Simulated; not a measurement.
# Layer-resolved density of states of 1T-SnF₂ monolayer

The density of states of 1T-SnF₂ monolayer, projected onto the atoms of each layer (PBE-D3(BJ), 18 × 18 k-points in the plane). Symbols along the top name the layers, the dashed line is the valence edge. The brightest or darkest 1 % of values share one colour.

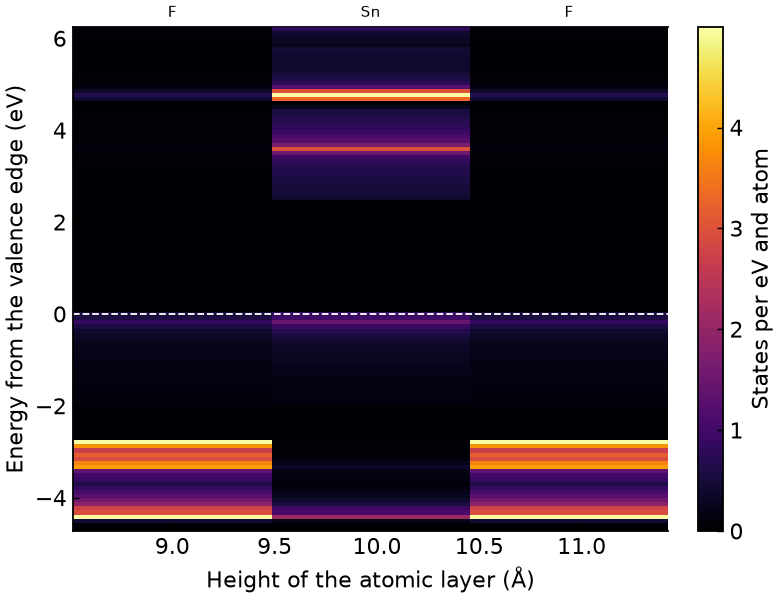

On this mesh of k-points the gap is 2.41 eV, and no layer has states in it. In the top 1 eV of the valence band the Sn layer at 10.0 Å has the most states per atom (0.63 per eV), in the lowest 1 eV of the conduction band the Sn layer at 10.0 Å (0.53). Spin–orbit coupling is left out. The sheet is a model: the run doesn't tell whether it can be made.

Values given without a source come from calculations.

The run (SCF, bands and DOS, PBE-D3(BJ), SnF2, 3 atoms, k-mesh 18×18×1, cutoff 420 eV) took 34 s on 2 threads of AMD EPYC (Zen 3), shared host.
